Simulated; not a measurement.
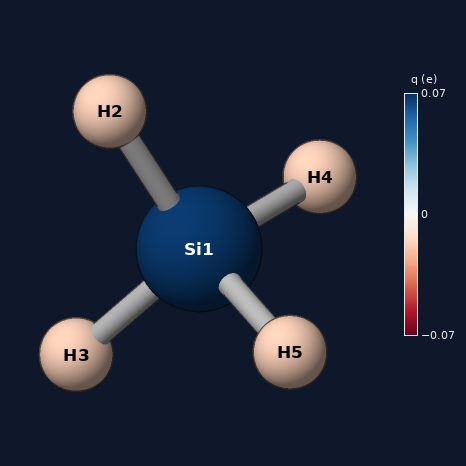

Atoms are coloured by their Mulliken charges. The computed structure is the end point of a PBE0-D4/def2-TZVP optimisation. Properties computed with RKS PBE0-D4/def2-TZVP.

Give the Mulliken charges atom by atom.

```
atom  value (e)
 Si1       0.07
  H2      −0.02
  H3      −0.02
  H4      −0.02
  H5      −0.02
```

Mulliken values depend strongly on the basis set and can even reverse the polarity of a bond.

Time and hardware: the PBE0-D4/def2-TZVP vibrational analysis behind this (5 atoms in its input) took 7 s (wall time) on 2 threads of Arm Neoverse V2. The host was shared, and the program was a development build.
